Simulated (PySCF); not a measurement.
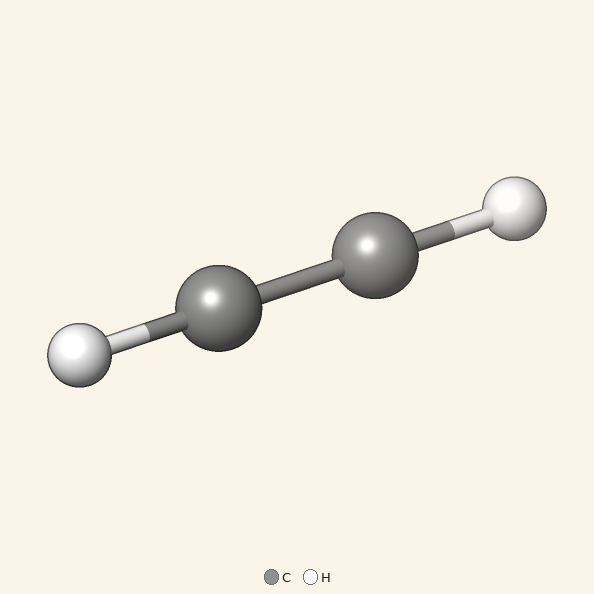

The picture shows a molecular structure as a ball-and-stick model. Every bond is drawn as one stick, whatever its order.

The geometry was computed by an optimisation with PBE0-D4/def2-TZVP. No frequency run is at hand to confirm it as a minimum.

> Give the formula.

C₂H₂, 4 atoms: 2 carbon and 2 hydrogen.

> Give the symmetry (Schoenflies symbol).

D∞h.

> How many sets of symmetry-equivalent atoms are there?

2: 2 C, 2 H.

> How many bonds of each kind are drawn?

2 C–H, 1 C–C. Sticks follow a distance rule.

The PBE0-D4/def2-TZVP relaxation behind this (4 atoms in its input) took 2.9 s (wall time) on 4 threads of Arm Neoverse V2. The host was shared with other jobs.
